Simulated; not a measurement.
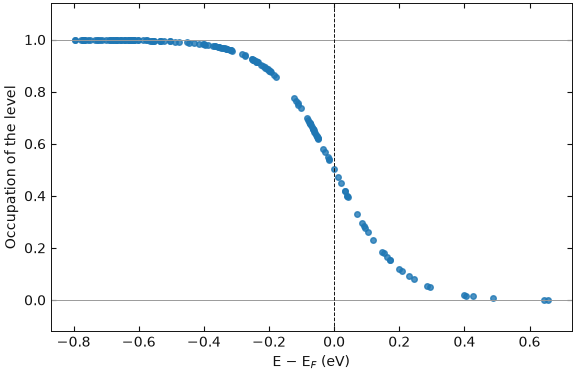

Occupations of the one-electron levels of the k mesh against their energy, from a run on HoBRh₃, space group P1, 5 atoms in the cell, with the program.

### Which smearing scheme was used (Fermi-Dirac, Gaussian, Methfessel-Paxton or cold), and about what width?

Fermi-Dirac smearing with a width of 0.1 eV. The occupations stay between 0 and 1 and have long exponential tails; the slope at the Fermi level is 1/(4 × width).

Cost: the run behind this (5 atoms in its input) needed 11 min of wall time on one thread of Arm Neoverse V2, with a peak memory of 1.3 GiB. The host was shared, so the time is rough. The program was a development build.
